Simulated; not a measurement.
**Single-point calculation of RbHg**

- system: RbHg (4 atoms in the cell)
- method: DFT PBE, scalar-relativistic, plane waves, PAW, no spin polarisation

The structure was built on a prototype by a generator; it need not be a known phase. It belongs to a series of runs on one base structure; here: AuCd (B19) type (Pmma, No. 51). Figures and captions count atoms from 1; the log counts them from 0 in places.

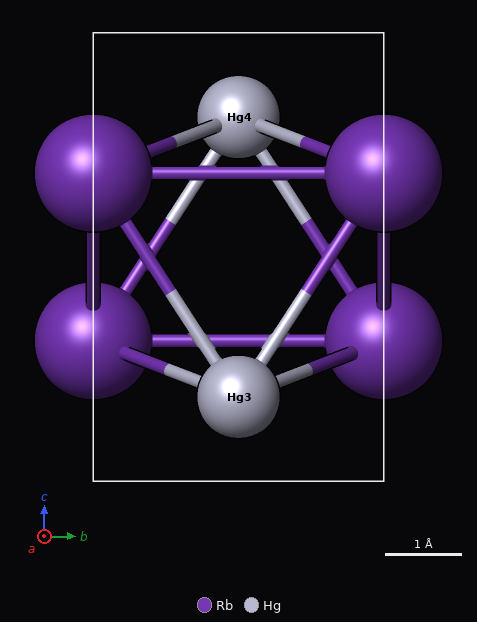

**Figure 1.** The structure as given in the input (ball-and-stick view of the cell of the calculation, along the a axis; atoms are numbered from 1 in the order of the input).

## The input
```yaml
crystal:
  lattice:
    - [5.812423455, 0.0, 0.0]
    - [0.0, 3.8464566982, 0.0]
    - [0.0, 0.0, 5.9345331914]
  atoms:
    - { symbol: Rb, position: [0.75, 0.0, 0.687] }
    - { symbol: Rb, position: [0.25, 0.0, 0.313] }
    - { symbol: Hg, position: [0.75, 0.5, 0.188] }
    - { symbol: Hg, position: [0.25, 0.5, 0.812] }
basis:
  ecutwfc: 420
kpoints:
  mp_grid: { grid: [4, 6, 4] }
hamiltonian:
  xc: pbe
scf:
  occupations: { method: gaussian, width: 0.1 }
  lower_state_search: "off"
output:
  forces: true
  stress: true
  eigenvalues: true
```

Launch command:
```bash
dft run input.yaml --threads 1 --pin off --max-ram 2560MiB --backend cpu --events-out ev --progress --plain --runs-dir out
```

## Output
```
Engine: dft, x86_64-unknown-linux-gnu
Pseudopotentials: kind: paw
Pseudopotential: Rb, paw, valence charge 9, recommended cutoff 420 eV (normal), Rb.paw
Pseudopotential: Hg, paw, valence charge 20, recommended cutoff 420 eV (normal), Hg.paw
Functional definition: PBE
  parameter kappa = 0.804
  parameter beta = 0.06672455060314922
  exchange = pbe_x(kappa = kappa, mu = beta*pi^2/3)
  correlation = pbe_c(beta = beta)
Crystal: 4 atoms, lattice volume = 132.680 Å³
Basis set: ecut = 420 eV, 2605 PW (Γ), exchange–correlation on 80×54×80 points (8 copies of the dense FFT grid, shifted against one another)
Bands: 35, of which v1, the nominal top of the filled ones, is band 29 counted from 1 (28 counted from 0)
Symmetry: 8 space group operations
Space group: Pmma (ITA 51), of the structure as read, at distance tolerance 5.1e-5 Å
k-points: 36 of 96
Non-local potential: Rb, projectors of the file, l = 0: 3, l = 1: 2, l = 2: 2
Non-local potential: Hg, projectors of the file, l = 0: 3, l = 1: 2, l = 2: 2, l = 3: 1
PAW form: soft (Blöchl's): semilocal exchange-correlation on the pseudo side does not see the compensation charge
PAW one-centre angular grid: Rb, 110 points (default); XC on 64 Gauss nodes
PAW one-centre angular grid: Hg, 590 points (default); XC on 64 Gauss nodes
Initial density: superposition of atomic densities (neutral atoms: chi_scale 0, normalization atom), corrected by the library's trained network
Initial wavefunctions: pseudopotential atomic-orbital guess
Functional: x = pbe(κ = 0.804, μ = 0.2195149727645171), c = pbe(β = 0.06672455060314922)
SCF iter   1: F=—  HF=-34161.811655 eV  |F-HF|=—  |Δ(HF+E_count)|=         —  Δρ=1.24e-3  dr2=4.06e-3  ethr=1.77e-3  ⟨swp⟩=7.0  Hψ=5120  notcnv=0
preconditioner: auto → Kerker (q_TF=auto, 2.377 Å⁻¹)  [metal: Δε(μ)=0.013 eV  Ē_g=10.573 eV  σ=0.100 eV  W_gap=0.07  n_scr=30 (ndim 8)  ℏωp=19.9 eV  f_vac=0.000  D(μ)=4.27/eV (n_scr^D=38)]
SCF iter   2: F=—  HF=-34161.813596 eV  |F-HF|=—  |Δ(HF+E_count)|=   1.94e-3  Δρ=8.03e-4  dr2=1.98e-3  ethr=7.00e-6  ⟨swp⟩=3.1  Hψ=2713  notcnv=0
SCF iter   3: F=—  HF=-34161.813552 eV  |F-HF|=—  |Δ(HF+E_count)|=   4.38e-5  Δρ=2.75e-4  dr2=1.41e-4  ethr=3.42e-6  ⟨swp⟩=2.0  Hψ=1705  notcnv=0
SCF iter   4: F=—  HF=-34161.813550 eV  |F-HF|=—  |Δ(HF+E_count)|=   2.12e-6  Δρ=1.11e-4  dr2=4.22e-5  ethr=2.44e-7  ⟨swp⟩=2.0  Hψ=2117  notcnv=0
SCF iter   5: F=—  HF=-34161.813560 eV  |F-HF|=—  |Δ(HF+E_count)|=   1.04e-5  Δρ=3.64e-5  dr2=5.01e-6  ethr=7.28e-8  ⟨swp⟩=2.7  Hψ=1828  notcnv=0
SCF iter   6: F=—  HF=-34161.813561 eV  |F-HF|=—  |Δ(HF+E_count)|=   3.66e-7  Δρ=1.61e-5  dr2=5.19e-7  ethr=8.64e-9  ⟨swp⟩=2.0  Hψ=1887  notcnv=0
SCF iter   7: F=-34161.813561 eV  HF=-34161.813561 eV  |F-HF|=1.88e-8  |Δ(HF+E_count)|=   5.61e-8  Δρ=3.78e-6  dr2=5.78e-8  ethr=1.72e-10  ⟨swp⟩=8.9  Hψ=5792  notcnv=0
SCF 1 converged in 7 iterations: F = -34161.813561 eV  dr2 = 5.78e-8
  greatest PAW one-centre occupation: 1.000 electrons in one spin orbital (limit 2), on the Hg atom at site 3 (counted from 0), in its partial waves of l = 0
```

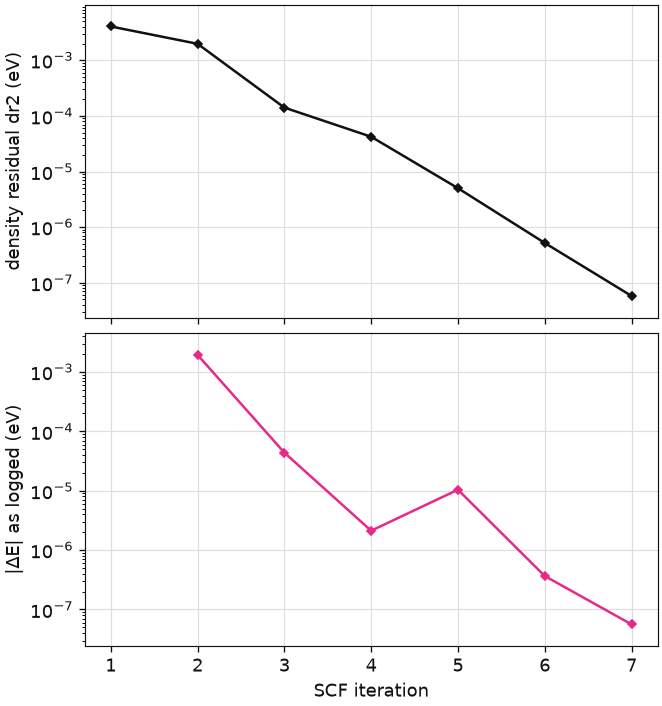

**Figure 2.** Convergence of the self-consistent field: density residual dr2 and size of the energy change against the SCF iteration. The residual falls at every step.

```
SCF converged after 7 iterations
Free energy (F): -34161.813561 eV
Harris-Foulkes:  -34161.813561 eV  (|F-HF|=1.88e-8)
Internal energy: -34161.792248 eV  (E = F + TS)
E sigma→0 (E₀):  -34161.802904 eV
Entropy (-TS):   -0.021313 eV (-5.328 meV/atom)
Fermi energy:    9.409719 eV
--- Per-component energies (eV) ---
  E_band       = -1115.599613
  E_kinetic    = 1599.120011
  E_local      = -7690.805685  (includes V_loc(G=0)·N_el)
  E_nonlocal   = 490.667811
  E_hartree    = 3123.906924
  E_xc         = -704.474622
  E_vxc        = -801.520212  (∫ρ·V_xc dr)
  E_paw        = -25126.139077  (= ΣΔE_a)
  E_vpaw       = -960.879662  (= ΣTr[D̂ρ^β])
  E_aug_tail   = 0.001844  (compensation charges beyond the density's cutoff)
  E_ewald      = -5854.069454
  E_smearing   = -0.021313  (= −TS)
  E_closure    = 0.000000  (closes the sum)
  Σ components = -34161.813561   (vs F -34161.813561, Δ=0.00e0)
--- Forces (eV/Å), atoms counted from 1 ---
  atom   1  Rb     0.00000000     0.00000000     0.32583104
  atom   2  Rb     0.00000000     0.00000000    -0.32583104
  atom   3  Hg     0.00000000     0.00000000    -0.20017212
  atom   4  Hg     0.00000000     0.00000000     0.20017212
  max |Σ_I F_I| component: 2.78e-17 eV/Å
--- Stress (GPa, compression-positive) ---
        3.996023       0.000000       0.000000
        0.000000       4.465428       0.000000
        0.000000       0.000000       4.087520
  P = ⅓ Tr σ = 4.1830 GPa (41.830 kbar)
--- Band table (eV; the first three rows and the last of 36) ---
  k-point 0: bands = ["-106.1666", "-106.1666", "-54.6181", "-54.6171", "-54.5997", "-54.5980", "-54.5832", "-54.5831", "-18.8953", "-18.8136", "-3.3606", "-3.2200", "-2.8998", "-2.7973", "-2.7938", "-2.6853", "1.7191", "1.7356", "1.7943", "1.8451", "1.9875", "1.9914", "2.0281", "2.0615", "2.1217", "2.1752", "2.8705", "5.0050", "9.6499", "9.7318", "11.7261", "12.2605", "12.4301", "13.1015", "13.2329"]
  k-point 1: bands = ["-106.1666", "-106.1666", "-54.6181", "-54.6172", "-54.5997", "-54.5980", "-54.5832", "-54.5831", "-18.8929", "-18.8154", "-3.3452", "-3.2175", "-2.9759", "-2.8179", "-2.7954", "-2.6922", "1.7339", "1.7646", "1.8178", "1.8711", "1.9971", "2.0072", "2.0233", "2.0786", "2.1162", "2.1533", "3.2189", "4.9092", "9.3004", "9.6731", "11.1110", "11.9721", "12.3295", "13.0571", "13.7502"]
  k-point 2: bands = ["-106.1666", "-106.1666", "-54.6181", "-54.6172", "-54.5997", "-54.5980", "-54.5832", "-54.5831", "-18.8904", "-18.8174", "-3.3285", "-3.1993", "-3.0652", "-2.8396", "-2.7969", "-2.6992", "1.7529", "1.7973", "1.8183", "1.9265", "2.0030", "2.0033", "2.0269", "2.0958", "2.1101", "2.1276", "3.7593", "4.5949", "9.6254", "9.6363", "9.6970", "11.7240", "12.6197", "13.0859", "13.4428"]
  k-point 35: bands = ["-106.1666", "-106.1666", "-54.6176", "-54.6176", "-54.5987", "-54.5987", "-54.5844", "-54.5844", "-18.8099", "-18.8099", "-3.3551", "-3.3551", "-3.2537", "-3.2537", "-2.7149", "-2.7149", "1.7965", "1.7965", "1.8217", "1.8217", "1.9388", "1.9388", "1.9556", "1.9556", "2.2605", "2.2605", "5.2227", "5.2227", "9.7086", "9.7086", "10.0906", "10.0906", "12.5524", "12.5524", "14.7270"]
```

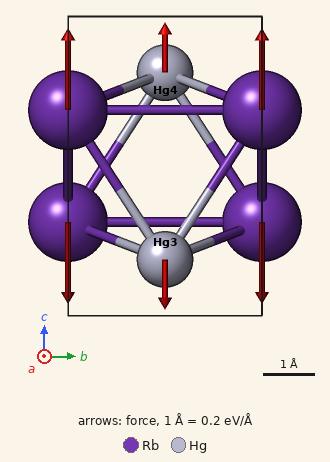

**Figure 3.** Forces on the atoms as red arrows (ball-and-stick view of the cell of the calculation, along the a axis; atoms are numbered from 1 in the order of the input). The largest act on Rb1, Rb2 (0.33 eV/Å); Hg3, Hg4 (0.20 eV/Å). The geometry is not a stationary point of this energy.

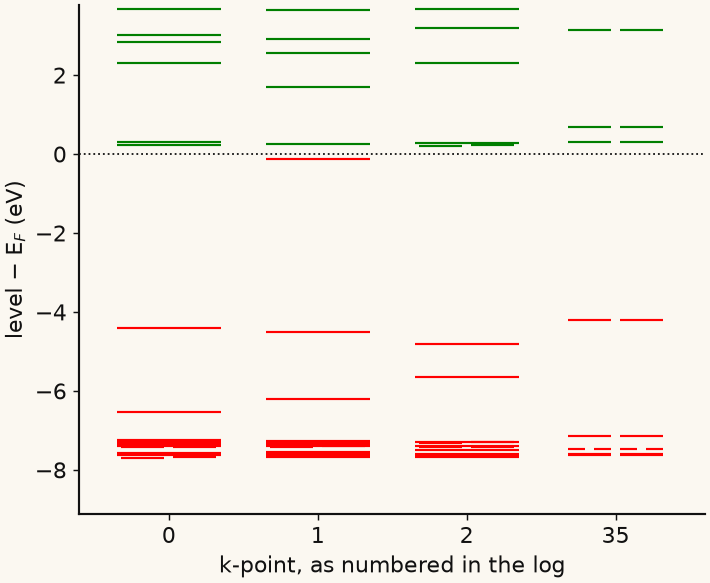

**Figure 4.** Kohn–Sham levels near the Fermi level (dotted) at the few k-points that the log prints; levels within 0.02 eV of each other stand side by side. The system is metallic on the full mesh.

## Key numbers

| quantity | value |
| --- | --- |
| outcome | converged |
| space group (tolerance 0.01 Å) | Pmma (51) |
| electrons treated | 58 |
| free energy | −34161.8136 eV |
| Fermi energy | 9.410 eV |
| gap on the k-point mesh | none (metallic) |
| pressure | 4.18 GPa |
| largest force (length of the vector) | 0.326 eV/Å |
| hardware | 1 thread of Intel Xeon (Sapphire Rapids), 176 GiB of memory available, shared host |
| wall time | 7.1 s |
| peak memory | 0.46 GiB |

## Remarks

Spin–orbit coupling is left out, which matters for Hg.
